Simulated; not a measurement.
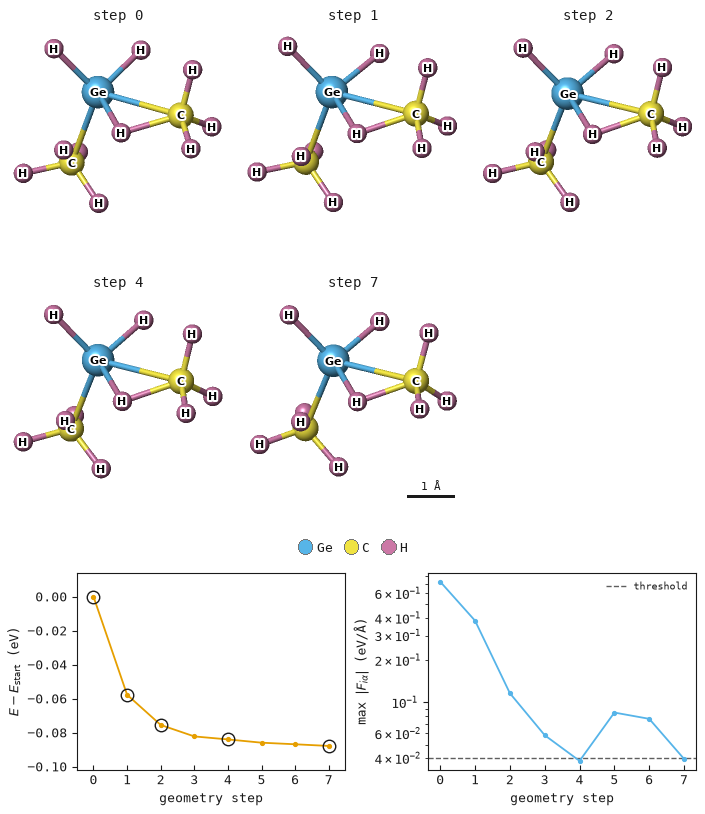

Frames of a constrained relaxation of C2H10Ge, marked on the history of the run. A ball-and-stick model, seen from a free direction.

The reaction that was planned forms Ge1–H7, C2–H6 and breaks Ge1–C2, H6–H7 (atoms numbered from 1 in input order).

Level of theory: RKS PBE0-D4/def2-SVP. (held fixed: the distance between atoms 1 (Ge) and 7 (H), the distance between atoms 2 (C) and 6 (H), the distance between atoms 1 (Ge) and 2 (C), the distance between atoms 6 (H) and 7 (H), counting from 1; force threshold 0.04 eV/Å; at most 150 steps)

Question: Describe the path.

Answer: The energy falls by 0.088 eV in 7 geometry steps. The largest force component left free by the constraints goes from 0.73 to 0.039 eV/Å. The forces were under the threshold at step 4 (counted from 0), but the run went on from there. An H atom moves most after the best rigid fit: 0.25 Å. Largest moves by element: H 0.25 Å, C 0.04 Å, Ge 0.04 Å. Among the contacts that change: Ge–H 1.499 → 1.531 Å, C–Ge 1.970 → 1.939 Å, Ge–H 1.801 → 1.819 Å, C–H 1.085 → 1.101 Å. Among the angles between lasting bonds that change: H–C–H 85.7° → 78.3°, H–C–H 127.7° → 120.9°, H–C–H 116.0° → 121.8°. From step 0 to 1: an H atom moves most (0.17 Å), energy −0.058 eV. From step 1 to 2: an H atom moves most (0.13 Å), energy −0.018 eV. From step 2 to 4: an H atom moves most (0.07 Å), energy −0.009 eV. From step 4 to 7: H atoms move most (0.14 Å), energy −0.004 eV.

```json
{"step": "0", "E − E(0), eV": "0.0000", "largest force component, eV/Å": "0.7266"}
{"step": "1", "E − E(0), eV": "-0.0577", "largest force component, eV/Å": "0.3828"}
{"step": "2", "E − E(0), eV": "-0.0755", "largest force component, eV/Å": "0.1162"}
{"step": "3", "E − E(0), eV": "-0.0822", "largest force component, eV/Å": "0.0583"}
{"step": "4", "E − E(0), eV": "-0.0840", "largest force component, eV/Å": "0.0382"}
{"step": "5", "E − E(0), eV": "-0.0859", "largest force component, eV/Å": "0.0846"}
{"step": "6", "E − E(0), eV": "-0.0869", "largest force component, eV/Å": "0.0763"}
{"step": "7", "E − E(0), eV": "-0.0878", "largest force component, eV/Å": "0.0395"}
```

The PBE0-D4/def2-SVP run behind this (13 atoms in its input) took 5.5 s (wall time) on 8 threads of Intel Xeon 6975P-C. The command was `dft run in.yaml --threads 8 --pin off --events-out ev --progress --plain --max-ram 19148MiB`. The host was shared with other jobs. The program was a development build.
